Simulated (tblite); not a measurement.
Geometry relaxation of C3H12PSi2 (part 3 of 4)

C3H12PSi2, multiplicity 2; GFN2-xTB geometry optimisation, gas phase (tblite 0.8.0). It belongs to a series of runs on one base structure; here: H added to sp2 C.

Geometry of the input (Å):
```
C  -3.0020  -0.4255  0.8331
C  -1.8672  -0.0840  -0.0679
C  -0.5522  -0.7326  0.4385
Si 0.9541  -0.3696  -0.6165
Si 1.5260  1.8511  -0.4385
P  2.6156  -1.6735  0.1228
H  -3.8590  0.2526  0.8894
H  -3.1029  -1.4088  1.2683
H  -1.7577  0.9992  -0.0968
H  -2.1018  -0.4296  -1.0692
H  -0.3658  -0.4083  1.4636
H  -0.7008  -1.8207  0.4772
H  0.6894  -0.7537  -2.0124
H  1.8132  2.1997  0.9697
H  0.4080  2.7153  -0.9310
H  2.7407  2.1375  -1.2414
H  2.8889  -0.9711  1.3296
H  3.6648  -1.0718  -0.6100
```

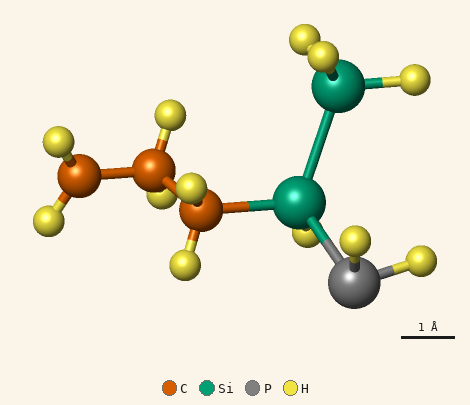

*The geometry at step 108 of the log (ball-and-stick view, seen at a tilt).*

Trajectory as extended XYZ, continued
```
18
Properties=species:S:1:pos:R:3:forces:R:3 step=83 energy=-500.95478
C    -2.9986   -0.4113    0.7241   -0.0320  -0.0200   0.0230
C    -1.8291   -0.0998   -0.1071   -0.0700  -0.0020  -0.0020
C    -0.5577   -0.7352    0.5008   -0.0250   0.0080  -0.0020
Si    0.9827   -0.3630   -0.5672    0.0230   0.0090   0.0120
Si    1.4521    1.9234   -0.4737   -0.0090   0.0010   0.0050
P     2.5839   -1.7757    0.1536   -0.0040   0.0010  -0.0020
H    -3.2656    0.2266    1.5451    0.0050  -0.0050   0.0030
H    -3.4543   -1.3838    0.6783    0.0350   0.0470  -0.0240
H    -1.6802    0.9806   -0.1757    0.0060  -0.0150   0.0030
H    -1.9528   -0.4967   -1.1178   -0.0060  -0.0110   0.0070
H    -0.4274   -0.3478    1.5132    0.0180  -0.0030   0.0180
H    -0.7126   -1.8109    0.5990    0.0070  -0.0240  -0.0190
H     0.6920   -0.8606   -1.9287    0.0080   0.0000  -0.0050
H     1.5975    2.3815    0.9139    0.0120   0.0010  -0.0090
H     0.3754    2.7224   -1.0642    0.0110   0.0010  -0.0130
H     2.6900    2.2810   -1.1700    0.0120   0.0020   0.0000
H     2.9110   -1.0397    1.2769    0.0030   0.0050   0.0050
H     3.5850   -1.1846   -0.5923    0.0060   0.0040   0.0010
18
Properties=species:S:1:pos:R:3:forces:R:3 step=86 energy=-500.95570
C    -2.9964   -0.4104    0.7285   -0.0350   0.0030  -0.0030
C    -1.8296   -0.1053   -0.1061    0.0050  -0.0050   0.0050
C    -0.5567   -0.7390    0.5031   -0.0020  -0.0010  -0.0010
Si    0.9833   -0.3595   -0.5644   -0.0110   0.0060   0.0070
Si    1.4494    1.9269   -0.4736    0.0100   0.0090  -0.0080
P     2.5776   -1.7762    0.1585    0.0090   0.0010   0.0010
H    -3.2374    0.2107    1.5697   -0.0010  -0.0100   0.0110
H    -3.4833   -1.3634    0.6485    0.0010   0.0030   0.0040
H    -1.6745    0.9740   -0.1781   -0.0020  -0.0040  -0.0020
H    -1.9514   -0.5076   -1.1142   -0.0290   0.0010   0.0000
H    -0.4259   -0.3528    1.5167    0.0050  -0.0150  -0.0030
H    -0.7056   -1.8168    0.5978   -0.0040   0.0110  -0.0130
H     0.6934   -0.8475   -1.9307    0.0120  -0.0030   0.0130
H     1.5943    2.4010    0.9079    0.0050  -0.0060   0.0050
H     0.3771    2.7228   -1.0754    0.0060   0.0030  -0.0140
H     2.6913    2.2768   -1.1672    0.0100   0.0050  -0.0040
H     2.9069   -1.0360    1.2791    0.0070  -0.0010  -0.0030
H     3.5790   -1.1913   -0.5917    0.0120   0.0030   0.0060
18
Properties=species:S:1:pos:R:3:forces:R:3 step=90 energy=-500.95634
C    -2.9992   -0.4092    0.7327    0.0000   0.0330   0.0110
C    -1.8337   -0.1057   -0.1054   -0.0160   0.0080  -0.0020
C    -0.5587   -0.7373    0.5007   -0.0070  -0.0050  -0.0120
Si    0.9811   -0.3592   -0.5658    0.0250   0.0030  -0.0050
Si    1.4510    1.9265   -0.4772    0.0130  -0.0020   0.0050
P     2.5808   -1.7701    0.1630   -0.0060   0.0120  -0.0040
H    -3.2202    0.1917    1.5952    0.0070  -0.0320  -0.0250
H    -3.4988   -1.3524    0.6283   -0.0300  -0.0120   0.0290
H    -1.6761    0.9728   -0.1834   -0.0110   0.0090   0.0090
H    -1.9661   -0.5113   -1.1110    0.0070   0.0070   0.0030
H    -0.4216   -0.3520    1.5136   -0.0180  -0.0110   0.0030
H    -0.7093   -1.8141    0.5942    0.0050  -0.0200   0.0010
H     0.6959   -0.8501   -1.9306    0.0060  -0.0110  -0.0040
H     1.5945    2.3899    0.9088   -0.0040   0.0070  -0.0110
H     0.3829    2.7241   -1.0851    0.0160   0.0040  -0.0010
H     2.6987    2.2722   -1.1626    0.0050   0.0070  -0.0060
H     2.9062   -1.0226    1.2794    0.0080  -0.0020   0.0080
H     3.5840   -1.1868   -0.5864    0.0010   0.0050   0.0000
18
Properties=species:S:1:pos:R:3:forces:R:3 step=93 energy=-500.95695
C    -3.0050   -0.4064    0.7315    0.0150  -0.0340   0.0030
C    -1.8363   -0.1073   -0.1042   -0.0120  -0.0040  -0.0050
C    -0.5599   -0.7406    0.4992   -0.0050   0.0000  -0.0040
Si    0.9808   -0.3563   -0.5661    0.0000   0.0010   0.0000
Si    1.4559    1.9293   -0.4790    0.0030  -0.0030  -0.0010
P     2.5779   -1.7664    0.1650    0.0050   0.0010   0.0020
H    -3.2135    0.1811    1.6043    0.0020   0.0220   0.0160
H    -3.5118   -1.3468    0.6274   -0.0080   0.0050   0.0040
H    -1.6761    0.9712   -0.1833   -0.0140  -0.0040   0.0140
H    -1.9697   -0.5138   -1.1089    0.0050   0.0110  -0.0100
H    -0.4220   -0.3604    1.5140   -0.0210  -0.0020   0.0000
H    -0.7061   -1.8188    0.5895   -0.0070  -0.0030  -0.0110
H     0.7010   -0.8550   -1.9293    0.0010   0.0010  -0.0070
H     1.5965    2.3950    0.9062   -0.0020   0.0040  -0.0040
H     0.3916    2.7296   -1.0899    0.0110   0.0010  -0.0030
H     2.7049    2.2745   -1.1624    0.0070   0.0000  -0.0060
H     2.9034   -1.0184    1.2809    0.0120   0.0000   0.0070
H     3.5796   -1.1838   -0.5866    0.0080   0.0040   0.0050
18
Properties=species:S:1:pos:R:3:forces:R:3 step=97 energy=-500.95810
C    -3.0103   -0.4118    0.7435   -0.0020  -0.0250  -0.0060
C    -1.8484   -0.1132   -0.1016    0.0300  -0.0040   0.0040
C    -0.5667   -0.7471    0.4924    0.0090  -0.0070   0.0030
Si    0.9819   -0.3481   -0.5610   -0.0210  -0.0210  -0.0050
Si    1.4680    1.9351   -0.4838    0.0020   0.0000  -0.0200
P     2.5802   -1.7585    0.1704    0.0180   0.0030   0.0160
H    -3.2000    0.1666    1.6272    0.0060   0.0100   0.0080
H    -3.5467   -1.3335    0.6223    0.0100   0.0050   0.0030
H    -1.6878    0.9657   -0.1763   -0.0080   0.0040   0.0060
H    -1.9864   -0.5152   -1.1071   -0.0080   0.0100  -0.0070
H    -0.4346   -0.3817    1.5139   -0.0080   0.0010  -0.0150
H    -0.7075   -1.8277    0.5675   -0.0060   0.0110  -0.0110
H     0.7161   -0.8467   -1.9284   -0.0050   0.0090   0.0100
H     1.6014    2.4116    0.8977    0.0020   0.0080   0.0050
H     0.4111    2.7329   -1.1100    0.0020   0.0050   0.0010
H     2.7205    2.2736   -1.1667   -0.0060  -0.0110   0.0110
H     2.9142   -1.0157    1.2880   -0.0060  -0.0010  -0.0040
H     3.5862   -1.1798   -0.5796   -0.0110   0.0040   0.0010
18
Properties=species:S:1:pos:R:3:forces:R:3 step=101 energy=-500.95841
C    -3.0071   -0.4155    0.7460   -0.0020   0.0170   0.0040
C    -1.8482   -0.1126   -0.1025   -0.0140   0.0030  -0.0030
C    -0.5669   -0.7464    0.4896   -0.0070   0.0000  -0.0050
Si    0.9800   -0.3518   -0.5646    0.0120   0.0040   0.0080
Si    1.4693    1.9318   -0.4863   -0.0080  -0.0070   0.0120
P     2.5826   -1.7547    0.1743   -0.0050  -0.0060  -0.0020
H    -3.1921    0.1612    1.6323    0.0050  -0.0030  -0.0010
H    -3.5495   -1.3326    0.6212    0.0080  -0.0120  -0.0020
H    -1.6919    0.9673   -0.1747    0.0050  -0.0010   0.0070
H    -1.9898   -0.5110   -1.1090    0.0010   0.0040  -0.0030
H    -0.4351   -0.3780    1.5095    0.0020  -0.0080   0.0030
H    -0.7110   -1.8261    0.5655    0.0020  -0.0050   0.0000
H     0.7146   -0.8531   -1.9295   -0.0060   0.0000  -0.0090
H     1.6013    2.4031    0.8984    0.0000   0.0030  -0.0130
H     0.4150    2.7353   -1.1094    0.0030   0.0040  -0.0040
H     2.7245    2.2691   -1.1632    0.0020  -0.0080   0.0010
H     2.9119   -1.0070    1.2890    0.0000   0.0090   0.0070
H     3.5840   -1.1727   -0.5784    0.0030   0.0060   0.0000
18
Properties=species:S:1:pos:R:3:forces:R:3 step=104 energy=-500.95859
C    -3.0092   -0.4162    0.7488    0.0060  -0.0030  -0.0100
C    -1.8522   -0.1141   -0.1025    0.0020   0.0030   0.0000
C    -0.5696   -0.7492    0.4859   -0.0010  -0.0020   0.0000
Si    0.9793   -0.3529   -0.5657   -0.0050   0.0050  -0.0010
Si    1.4715    1.9298   -0.4889   -0.0010   0.0040   0.0020
P     2.5846   -1.7500    0.1797   -0.0060   0.0060  -0.0010
H    -3.1778    0.1483    1.6455   -0.0050   0.0070   0.0150
H    -3.5621   -1.3259    0.6159    0.0080  -0.0080  -0.0010
H    -1.6941    0.9659   -0.1709    0.0050   0.0030  -0.0010
H    -1.9972   -0.5092   -1.1097    0.0020   0.0050  -0.0010
H    -0.4370   -0.3831    1.5067    0.0010  -0.0100   0.0020
H    -0.7118   -1.8293    0.5596   -0.0050  -0.0010  -0.0010
H     0.7141   -0.8529   -1.9315    0.0010  -0.0020  -0.0030
H     1.6024    2.4030    0.8945   -0.0020   0.0050   0.0030
H     0.4256    2.7415   -1.1156   -0.0010  -0.0040  -0.0040
H     2.7310    2.2626   -1.1604    0.0020  -0.0120  -0.0020
H     2.9092   -0.9949    1.2915    0.0000   0.0020   0.0000
H     3.5846   -1.1672   -0.5747    0.0000   0.0020   0.0040
18
Properties=species:S:1:pos:R:3:forces:R:3 step=108 energy=-500.95898
C    -3.0113   -0.4159    0.7508    0.0050  -0.0120  -0.0070
C    -1.8558   -0.1102   -0.1015    0.0050   0.0040   0.0040
C    -0.5749   -0.7545    0.4812    0.0040   0.0010   0.0090
Si    0.9772   -0.3512   -0.5631   -0.0110  -0.0100  -0.0280
Si    1.4727    1.9301   -0.4888    0.0130   0.0030  -0.0200
P     2.5859   -1.7453    0.1810    0.0140   0.0100   0.0090
H    -3.1869    0.1526    1.6441    0.0000   0.0050   0.0030
H    -3.5473   -1.3375    0.6292    0.0040  -0.0010  -0.0030
H    -1.6957    0.9698   -0.1631    0.0070  -0.0020   0.0010
H    -2.0031   -0.4980   -1.1117    0.0020   0.0030   0.0090
H    -0.4429   -0.4007    1.5061    0.0040   0.0080   0.0090
H    -0.7191   -1.8348    0.5464   -0.0080  -0.0060  -0.0190
H     0.7159   -0.8499   -1.9322    0.0060   0.0070   0.0230
H     1.6069    2.4120    0.8901   -0.0050   0.0060   0.0200
H     0.4333    2.7436   -1.1232   -0.0070  -0.0020  -0.0030
H     2.7354    2.2497   -1.1618   -0.0030  -0.0080   0.0010
H     2.9126   -0.9932    1.2952   -0.0150  -0.0040  -0.0090
H     3.5881   -1.1603   -0.5701   -0.0170  -0.0030   0.0020
18
Properties=species:S:1:pos:R:3:forces:R:3 step=111 energy=-500.95928
C    -3.0097   -0.4169    0.7519    0.0000   0.0010   0.0020
C    -1.8557   -0.1066   -0.1006   -0.0010   0.0010   0.0040
C    -0.5770   -0.7580    0.4786    0.0010   0.0030   0.0000
Si    0.9737   -0.3517   -0.5650    0.0050   0.0020   0.0040
Si    1.4734    1.9296   -0.4899    0.0030  -0.0010   0.0010
P     2.5847   -1.7405    0.1846   -0.0010  -0.0030  -0.0030
H    -3.1878    0.1525    1.6443   -0.0040   0.0000  -0.0010
H    -3.5350   -1.3453    0.6355   -0.0010  -0.0020  -0.0020
H    -1.6945    0.9732   -0.1585    0.0070   0.0010   0.0120
H    -2.0050   -0.4889   -1.1125    0.0060  -0.0040   0.0060
H    -0.4422   -0.4107    1.5056   -0.0050   0.0020   0.0020
H    -0.7257   -1.8384    0.5357    0.0000   0.0030  -0.0110
H     0.7152   -0.8525   -1.9321    0.0030   0.0010   0.0000
H     1.6087    2.4167    0.8885   -0.0090  -0.0060  -0.0010
H     0.4377    2.7463   -1.1270    0.0020  -0.0050  -0.0040
H     2.7402    2.2358   -1.1602    0.0020   0.0030  -0.0060
H     2.9087   -0.9869    1.2977   -0.0130   0.0060  -0.0010
H     3.5818   -1.1513   -0.5683    0.0030  -0.0010  -0.0020
18
Properties=species:S:1:pos:R:3:forces:R:3 step=115 energy=-500.95945
C    -3.0104   -0.4175    0.7542    0.0030  -0.0020   0.0000
C    -1.8568   -0.1055   -0.0981    0.0060   0.0000   0.0020
C    -0.5781   -0.7598    0.4770    0.0030  -0.0020  -0.0010
Si    0.9733   -0.3505   -0.5648   -0.0010  -0.0020   0.0060
Si    1.4766    1.9297   -0.4913   -0.0030   0.0000  -0.0030
P     2.5843   -1.7378    0.1864   -0.0020  -0.0010   0.0000
H    -3.1874    0.1487    1.6486   -0.0050   0.0050   0.0050
H    -3.5356   -1.3458    0.6358   -0.0020  -0.0010  -0.0040
H    -1.6926    0.9739   -0.1521   -0.0060   0.0040   0.0020
H    -2.0064   -0.4869   -1.1101    0.0000   0.0100  -0.0040
H    -0.4444   -0.4180    1.5061    0.0020  -0.0100  -0.0010
H    -0.7283   -1.8404    0.5248    0.0080   0.0000   0.0080
H     0.7180   -0.8514   -1.9321   -0.0020   0.0000  -0.0050
H     1.6071    2.4191    0.8866   -0.0030  -0.0050  -0.0020
H     0.4437    2.7464   -1.1328    0.0020  -0.0030  -0.0050
H     2.7449    2.2302   -1.1618    0.0000   0.0050   0.0010
H     2.9028   -0.9806    1.2987   -0.0040   0.0020  -0.0030
H     3.5807   -1.1475   -0.5668    0.0030  -0.0010   0.0040
18
Properties=species:S:1:pos:R:3:forces:R:3 step=118 energy=-500.95953
C    -3.0101   -0.4175    0.7541    0.0010  -0.0030   0.0050
C    -1.8563   -0.1031   -0.0975   -0.0050   0.0020   0.0030
C    -0.5788   -0.7605    0.4761    0.0010  -0.0010   0.0030
Si    0.9729   -0.3514   -0.5647    0.0000  -0.0010  -0.0110
Si    1.4762    1.9283   -0.4919    0.0020  -0.0020  -0.0050
P     2.5855   -1.7370    0.1860    0.0010  -0.0010   0.0020
H    -3.1932    0.1521    1.6456   -0.0010  -0.0010  -0.0070
H    -3.5268   -1.3514    0.6408   -0.0010   0.0040  -0.0040
H    -1.6925    0.9765   -0.1476   -0.0030   0.0000   0.0000
H    -2.0060   -0.4810   -1.1110    0.0000   0.0100   0.0020
H    -0.4464   -0.4215    1.5060    0.0110  -0.0050   0.0060
H    -0.7298   -1.8408    0.5221    0.0030  -0.0060   0.0030
H     0.7164   -0.8516   -1.9326    0.0010   0.0010   0.0030
H     1.6062    2.4163    0.8863   -0.0020  -0.0010   0.0000
H     0.4451    2.7460   -1.1342   -0.0030  -0.0010  -0.0060
H     2.7448    2.2275   -1.1624    0.0010   0.0060   0.0030
H     2.9006   -0.9786    1.2985   -0.0020  -0.0010  -0.0010
H     3.5833   -1.1459   -0.5652   -0.0040  -0.0010   0.0050
18
Properties=species:S:1:pos:R:3:forces:R:3 step=122 energy=-500.95969
C    -3.0091   -0.4190    0.7572   -0.0020  -0.0020  -0.0050
C    -1.8559   -0.1011   -0.0937    0.0020   0.0000   0.0020
C    -0.5781   -0.7628    0.4756    0.0010  -0.0010  -0.0030
Si    0.9721   -0.3518   -0.5670   -0.0010   0.0000  -0.0020
Si    1.4785    1.9269   -0.4957   -0.0040   0.0010   0.0000
P     2.5840   -1.7348    0.1886   -0.0030   0.0020   0.0010
H    -3.1929    0.1480    1.6499   -0.0020  -0.0010  -0.0010
H    -3.5285   -1.3503    0.6372   -0.0030   0.0000   0.0010
H    -1.6927    0.9788   -0.1403    0.0080   0.0010   0.0130
H    -2.0063   -0.4724   -1.1095    0.0000  -0.0030   0.0040
H    -0.4432   -0.4314    1.5079    0.0070   0.0040  -0.0070
H    -0.7284   -1.8437    0.5160   -0.0070   0.0020  -0.0020
H     0.7171   -0.8518   -1.9345   -0.0040  -0.0040  -0.0060
H     1.6018    2.4135    0.8839    0.0010   0.0010  -0.0050
H     0.4501    2.7448   -1.1424   -0.0020   0.0000  -0.0050
H     2.7496    2.2256   -1.1618    0.0000   0.0050   0.0060
H     2.8914   -0.9699    1.2983    0.0060  -0.0050   0.0080
H     3.5816   -1.1424   -0.5612    0.0030  -0.0020   0.0010
18
Properties=species:S:1:pos:R:3:forces:R:3 step=126 energy=-500.95994
C    -3.0099   -0.4214    0.7612   -0.0010   0.0110   0.0080
C    -1.8558   -0.0984   -0.0860    0.0070  -0.0010   0.0020
C    -0.5775   -0.7683    0.4725    0.0020  -0.0010  -0.0060
Si    0.9709   -0.3506   -0.5706    0.0000  -0.0050   0.0020
Si    1.4808    1.9272   -0.5018   -0.0060   0.0040  -0.0120
P     2.5808   -1.7307    0.1935    0.0090   0.0020   0.0040
H    -3.1973    0.1433    1.6544   -0.0040  -0.0030   0.0070
H    -3.5331   -1.3493    0.6337   -0.0010  -0.0070  -0.0020
H    -1.6895    0.9816   -0.1209    0.0020  -0.0040   0.0010
H    -2.0086   -0.4614   -1.1045    0.0040   0.0110  -0.0040
H    -0.4358   -0.4490    1.5078   -0.0050   0.0070  -0.0090
H    -0.7310   -1.8492    0.5014    0.0000  -0.0020   0.0010
H     0.7193   -0.8492   -1.9395   -0.0030  -0.0060   0.0010
H     1.5978    2.4187    0.8759   -0.0050   0.0050   0.0060
H     0.4567    2.7417   -1.1600    0.0020   0.0010   0.0010
H     2.7572    2.2247   -1.1586   -0.0040   0.0000   0.0030
H     2.8854   -0.9644    1.3038    0.0000  -0.0080  -0.0030
H     3.5809   -1.1390   -0.5539    0.0030  -0.0040   0.0030
18
Properties=species:S:1:pos:R:3:forces:R:3 step=129 energy=-500.96008
C    -3.0092   -0.4217    0.7611   -0.0040   0.0030   0.0140
C    -1.8536   -0.0937   -0.0826   -0.0050   0.0010   0.0020
C    -0.5767   -0.7696    0.4709   -0.0010  -0.0010  -0.0010
Si    0.9703   -0.3537   -0.5744    0.0050   0.0000  -0.0030
Si    1.4784    1.9247   -0.5057    0.0020   0.0010   0.0040
P     2.5820   -1.7297    0.1944    0.0020  -0.0060  -0.0020
H    -3.2077    0.1475    1.6496    0.0000  -0.0140  -0.0080
H    -3.5210   -1.3572    0.6378    0.0050   0.0100   0.0000
H    -1.6866    0.9862   -0.1082    0.0030  -0.0010  -0.0030
H    -2.0059   -0.4479   -1.1045    0.0020   0.0090  -0.0010
H    -0.4328   -0.4527    1.5064    0.0010   0.0040  -0.0020
H    -0.7334   -1.8501    0.4978   -0.0010  -0.0020  -0.0010
H     0.7148   -0.8536   -1.9424    0.0040  -0.0070   0.0060
H     1.5933    2.4119    0.8742   -0.0110   0.0060  -0.0010
H     0.4569    2.7403   -1.1658   -0.0030   0.0030   0.0010
H     2.7571    2.2259   -1.1558    0.0000  -0.0030  -0.0040
H     2.8812   -0.9626    1.3054    0.0010  -0.0040  -0.0010
H     3.5841   -1.1374   -0.5496    0.0020   0.0000   0.0010
```

Cost: the GFN2-xTB geometry optimisation behind this (18 atoms in its input) took 1.1 s (wall time) on one thread of Arm Neoverse V2, with a peak memory of 0.18 GiB. The host was shared with other jobs, which can slow a run.
